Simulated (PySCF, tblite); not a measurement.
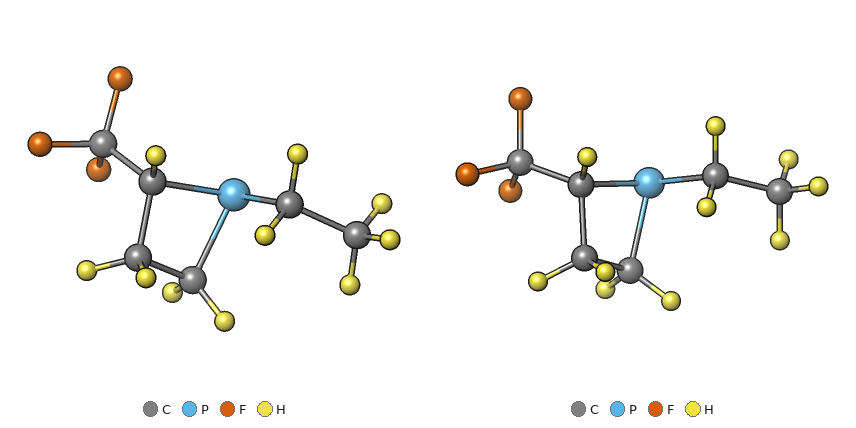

The same structure drawn twice, from different directions.

The computed structure is the end point of a GFN2-xTB optimisation. A GFN2-xTB frequency run at this geometry shows a minimum.

Question: Give the formula.

Answer: C₆H₁₀F₃P, 20 atoms: 6 carbon, 10 hydrogen, 3 fluorine and 1 phosphorus.

Question: Name functional groups in it.

Answer: Among them: C–F bond.

Question: Describe its rings.

Answer: Independent rings (smallest set): 1 of 4 members.

The parts below concern this one geometry. Atoms keep their numbers from picture to picture.

Shape

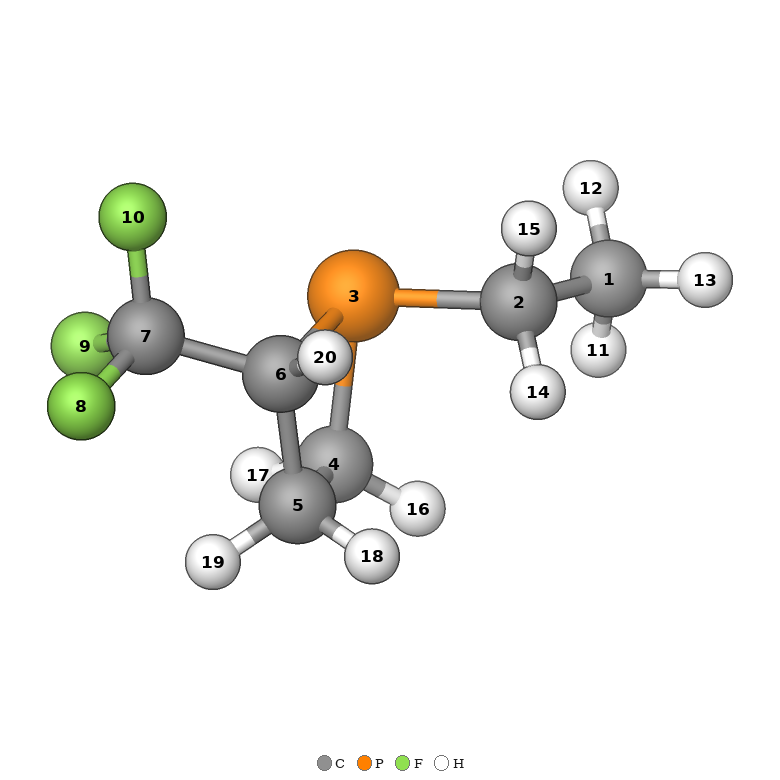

Atoms carry their numbers in the input. A GFN2-xTB frequency run at this geometry shows a minimum.

Estimate the angles C2–C1–H13, P3–C2–H14, P3–C4–H16, P3–C6–C7, P3–C6–H20, C4–P3–C6, C4–C5–H19, C5–C4–H17, C6–C5–H18, C6–C5–H19, C6–C7–F8, F9–C7–F10.

```json
{"angle": "C2–C1–H13", "degrees": "110.6"}
{"angle": "P3–C2–H14", "degrees": "110.3"}
{"angle": "P3–C4–H16", "degrees": "115.2"}
{"angle": "P3–C6–C7", "degrees": "109.5"}
{"angle": "P3–C6–H20", "degrees": "117.4"}
{"angle": "C4–P3–C6", "degrees": "75.4"}
{"angle": "C4–C5–H19", "degrees": "114.1"}
{"angle": "C5–C4–H17", "degrees": "112.7"}
{"angle": "C6–C5–H18", "degrees": "111.2"}
{"angle": "C6–C5–H19", "degrees": "113.3"}
{"angle": "C6–C7–F8", "degrees": "113.0"}
{"angle": "F9–C7–F10", "degrees": "106.4"}
```

NMR shielding

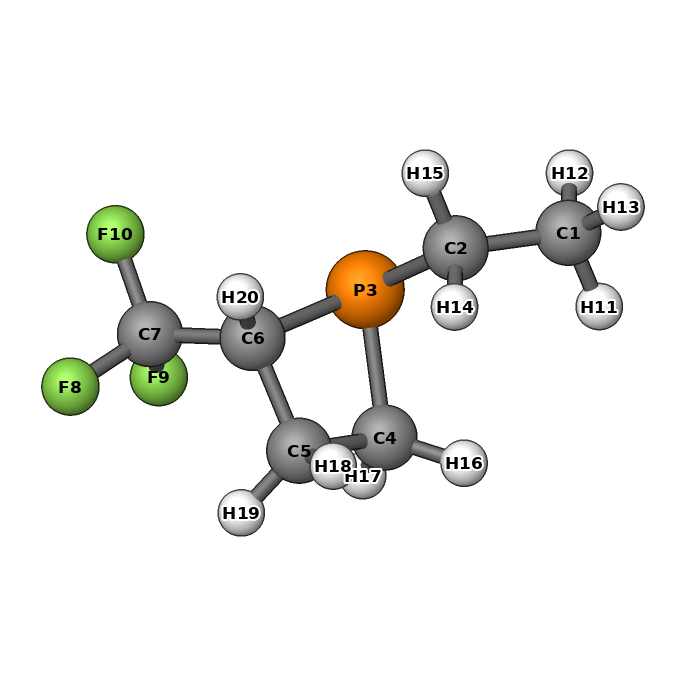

A GFN2-xTB frequency run at this geometry shows a minimum. Properties computed with GIAO PBE0/pcSseg-1 NMR shielding, non-relativistic, gas phase (PySCF 2.14.0). Principal shieldings σ11 ≤ σ22 ≤ σ33, span Ω = σ33 − σ11, skew κ = 3(σiso − σ22)/Ω.

Give the shielding tensors of the P atoms.

| atom | σ11 | σ22 | σ33 | σiso | Ω | κ |
| --- | --- | --- | --- | --- | --- | --- |
| P3 | 187.2 | 346.6 | 407.9 | 313.9 | 220.6 | −0.44 |

Shieldings and span in ppm.

Electronic properties

A GFN2-xTB frequency run at this geometry shows a minimum. Method: PBE0/pcSseg-1, gas phase (PySCF 2.14.0).

Computed properties:

- dipole moment: 3.53 D
- HOMO energy (Kohn–Sham orbital): −6.93 eV
- LUMO energy (Kohn–Sham orbital): 0.13 eV
- HOMO–LUMO gap: 7.07 eV

Bond orders

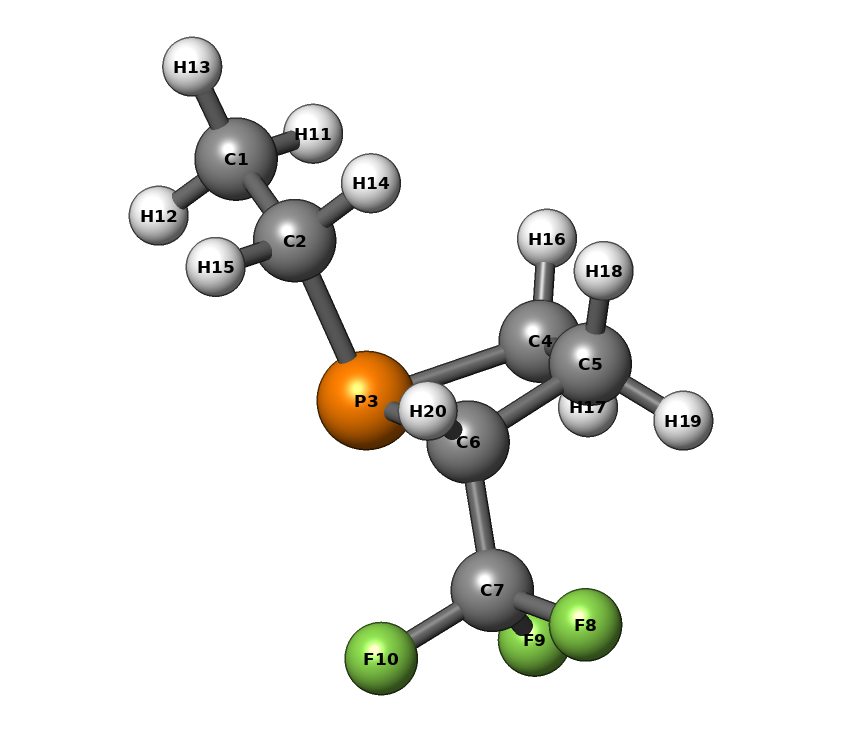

Every bond is drawn as one stick. A GFN2-xTB frequency run at this geometry shows a minimum. Computed with PBE0/pcSseg-1 (PySCF 2.14.0).

List the Mayer bond orders of C1–C2, C2–P3, P3–C4, P3–C6, C4–C5, C5–C6, C6–C7, C7–F8, C7–F9, C7–F10 (bonds between heavy atoms, one of each equivalent set).

```tsv
bond	Mayer order	length (Å)
C1–C2	1.05	1.523
C2–P3	0.94	1.864
P3–C4	0.96	1.881
P3–C6	0.91	1.899
C4–C5	0.98	1.537
C5–C6	0.96	1.538
C6–C7	0.97	1.503
C7–F8	0.99	1.347
C7–F9	0.98	1.343
C7–F10	1.00	1.343
```

The geometry is semi-empirical. Around P such bond lengths and angles can be off by a tenth of an ångström or more and by several degrees, and values that hang on the shape move with them.

Cost: one of the runs behind this, the PBE0/pcSseg-1 NMR shielding run (20 atoms in its input), took 2.7 min on one thread (processor not recorded).
